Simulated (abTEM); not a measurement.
# How VO₂ diffracts electrons along [110]

VO₂ in the tetragonal space group P4₂/mnm, a = 4.586 Å and c = 2.844 Å. A parallel beam of 100 keV electrons enters along [110]; the intensities behind ever thicker crystals come from a multislice simulation (abTEM) with the atoms at rest. Each diffracted beam stands for itself alone; its equivalents by symmetry are as strong.

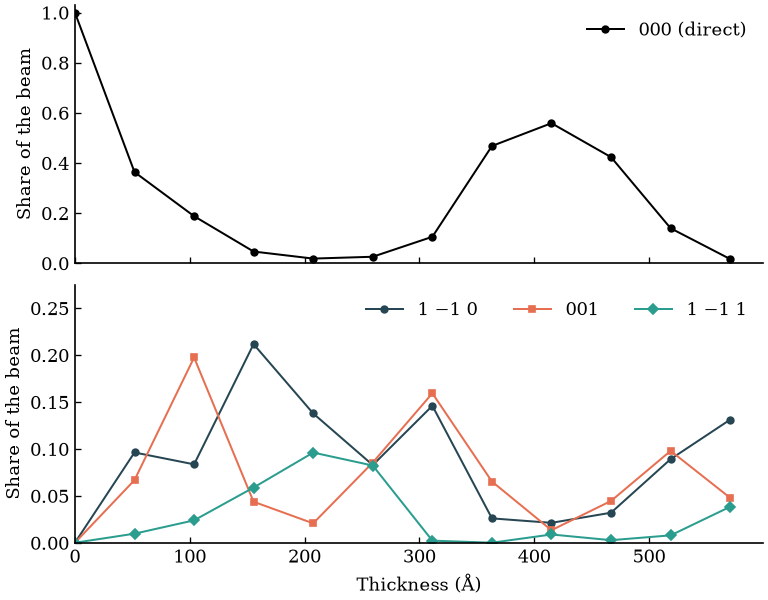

The direct beam falls to 2 % near 208 Å and is back at 56 % near 415 Å. This swing comes from repeated scattering: what leaves the direct beam returns to it further down. The strongest diffracted beam, 1 −1 0, reaches 21.2 % at 156 Å. The potential includes the change by bonding. With free atoms instead, the largest difference among the thicknesses shown is on 000 at 467 Å: 51.0 instead of 42.3 %. The points lie 52 Å apart, so quicker swings would not show.

Measured cost: 13 s on 1 thread of Arm Neoverse N1, shared host (abTEM, diffraction pattern, VO2).
